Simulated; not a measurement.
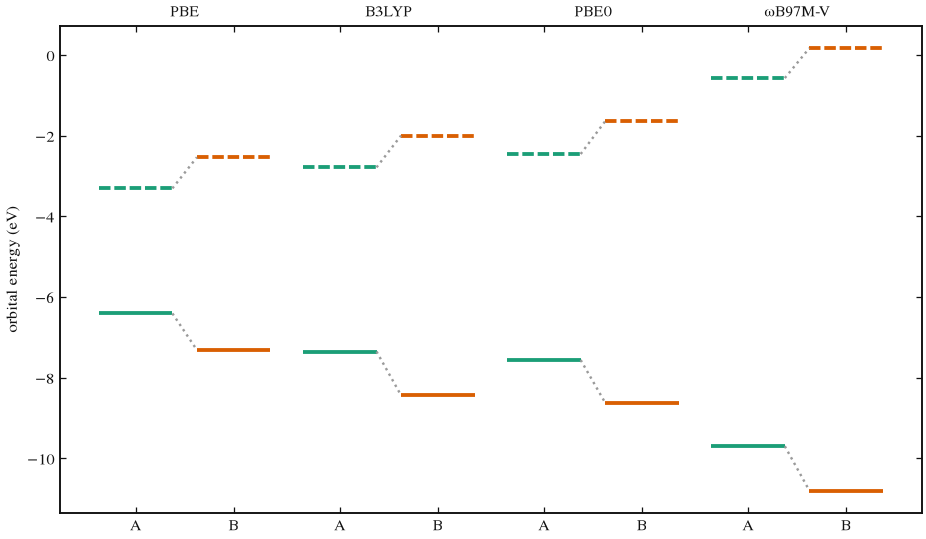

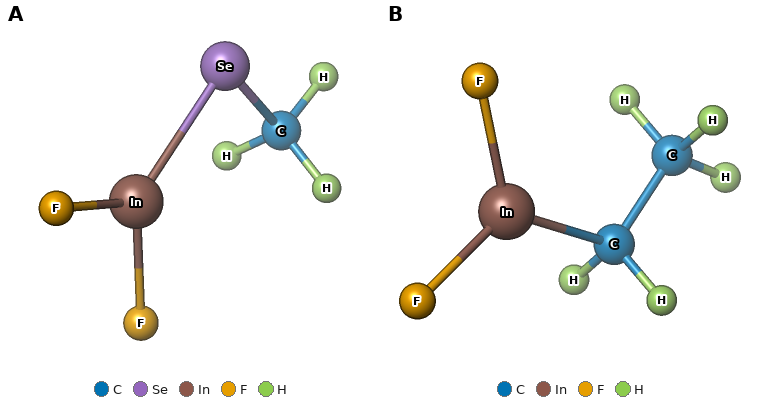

One change: A, CH₃F₂InSe (SMILES C[Se][In]([F])[F]), becomes B, C₂H₅F₂In (SMILES C[CH2][In]([F])[F]). CH₃Se (bound through Se) on In is replaced by C₂H₅. HOMO (solid) and LUMO (dashed) computed in def2-TZVPP at PBE0-D4/def2-TZVP geometries, both minima by their frequencies, gas phase. Empty levels above zero depend strongly on the basis.

Question: What does the change do to HOMO and LUMO?

Answer: PBE: the HOMO falls by 0.91 eV, the LUMO rises by 0.77 eV, and the separation goes from 3.10 to 4.78 eV. B3LYP: the HOMO falls by 1.09 eV, the LUMO rises by 0.79 eV, and the separation goes from 4.57 to 6.44 eV. PBE0: the HOMO falls by 1.06 eV, the LUMO rises by 0.81 eV, and the separation goes from 5.11 to 6.98 eV. ωB97M-V: the HOMO falls by 1.10 eV, the LUMO rises by 0.74 eV, and the separation goes from 9.13 to 10.97 eV.

Question: Do the functionals agree on the effect?

Answer: They agree on the direction for both levels; the HOMO shift lies between −1.10 and −0.91 eV and the LUMO shift between 0.74 and 0.81 eV, while the separations themselves differ by up to 6.2 eV between functionals.

Known limits of this run: core potentials past krypton; spin-orbit coupling is left out, and with In it can shift these values; one conformer of each flexible molecule.
